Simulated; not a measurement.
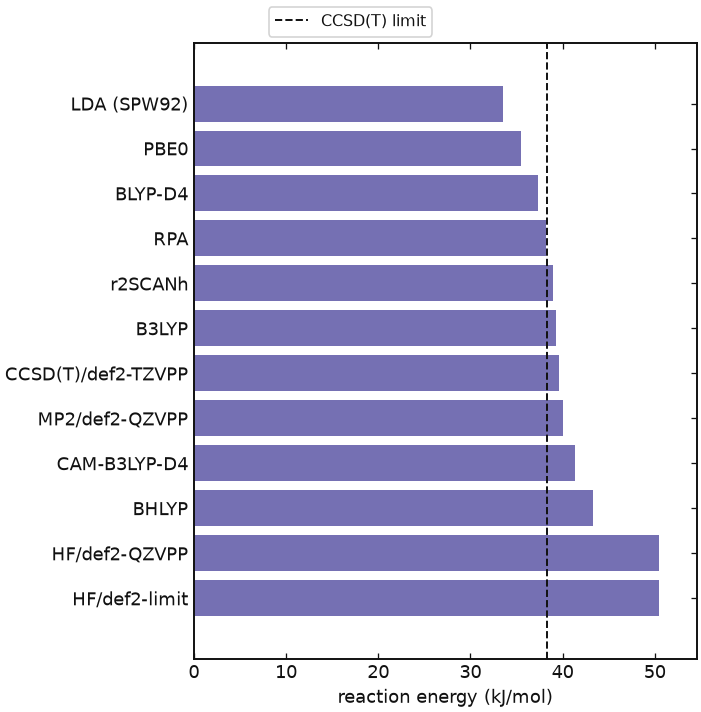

Electronic reaction energy of GaN₂H₅O ([NH2][Ga]([NH2])[OH]) + CH₄ (C) → CH₆GaNO ([CH3][Ga]([NH2])[OH]) + NH₃ (N) (SMILES in brackets) at several levels (functionals in def2-TZVPP unless a basis is named), isolated molecules at PBE0-D4 triple-zeta geometries, minima by their frequencies, no zero-point or thermal terms. The line is frozen-core CCSD(T) at the basis limit (MP2 extrapolated from triple and quadruple zeta, plus CCSD(T) less MP2 in a smaller set). RPA holds a correlation term that converges slowly with the basis, so part of the distance to the limit is basis error. No dispersion term is added to PBE0, r2SCANh, B3LYP and BHLYP. The distance of CCSD(T)/def2-TZVPP and MP2/def2-QZVPP to the limit includes basis error.

Q: What range do the values span, the line included?

A: From 33.5 kJ/mol (LDA (SPW92)) to 50.5 kJ/mol (HF/def2-limit).

Q: Which level comes closest to the line (CCSD(T) limit), and which misses most?

A: Closest RPA (38.2 kJ/mol), against 38.3 kJ/mol; farthest HF/def2-limit (50.5 kJ/mol).

Known limits of this run: no scalar relativity up to krypton; outer-core shells are correlated without core-valence functions, which makes the correlated values less sure.
